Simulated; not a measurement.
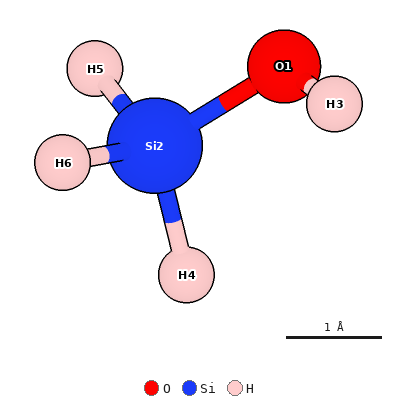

Figure 1. The input geometry (ball-and-stick view, seen at a tilt; atoms are numbered from 1 in the order of the input). Bond lengths as drawn: H–O 0.96 Å, H–Si 1.49 to 1.50 Å and O–Si 1.67 Å.

Run report: SiH₄O, single-point calculation

SiH₄O, SMILES O[SiH3], computed with MP2/def2-TZVPP, RHF.

The geometry was optimised with PBE0/def2-SVP.

### Input file
```yaml
basis:
  gaussian:
    orbitals: def2-TZVPP
crystal:
  periodic: [false, false, false]
  atoms:
    - {symbol: O, position_ang: [0.647355, -1.045385, 0.424931]}
    - {symbol: Si, position_ang: [-0.034574, 0.345810, -0.186872]}
    - {symbol: H, position_ang: [0.066288, -1.637409, 0.909873]}
    - {symbol: H, position_ang: [-1.133833, 0.050105, -1.160044]}
    - {symbol: H, position_ang: [1.060227, 1.074879, -0.881144]}
    - {symbol: H, position_ang: [-0.605464, 1.212000, 0.893255]}
magnetization:
  spin_polarized: false
  initial_magnetization: 0
correlation:
  method: mp2
  frozen_orbitals: {H: 0, O: 1, Si: 5}
```

Machine: 1 thread of Arm Neoverse V2, 24 GiB of memory available, shared host.

Run as:
```bash
dft run run.yaml --threads 1 --pin off --max-ram 3480MiB --events-out events.jsonl --progress --plain --runs-dir runs
```

### Log
```
Functional definition: HF
  name "HF"
  exchange = exact_x
  correlation = 0
746 factors; integrals over basis functions are off by at most 6.8e-4 eV
mean field evaluation 1: about -9962.7491 eV, gradient 3.4e1 eV
mean field evaluation 2: about -9962.7514 eV, gradient 3.4e1 eV
mean field evaluation 4: about -9965.0423 eV, gradient 2.4e0 eV
mean field evaluation 8: about -9965.0658 eV, gradient 7.8e-2 eV
mean field -9965.06588899 eV, -366.2094168560 hartree, gradient 2.4e-6 eV, S^2 0.000000; 0 other end points of the search recorded, 0 dependent functions left out
6 core orbitals not correlated: weight in the atoms' cores, before any rotation towards them, 1.000 or more for the frozen orbitals, at most 0.000 for the correlated occupied ones
reference -9965.06588899 eV, -366.2094168560 hartree; 7, 7 occupied and 116, 116 virtual orbitals, 746 factors
second order -10.25241918 eV of doubles, -0.00000000 eV of singles
Total energy: -9975.31830817 eV, -366.5861863115 hartree
```

### Summary

```tsv
quantity	value
outcome	converged
total energy	−366.586186 hartree
SCF energy	−366.209417 hartree
MP2 energy	−366.586186 hartree
correlation energy	−0.376769 hartree
basis functions	129
SCF solution under orbital rotations	stable
wall time	0.9 s
peak memory	0.15 GiB
```
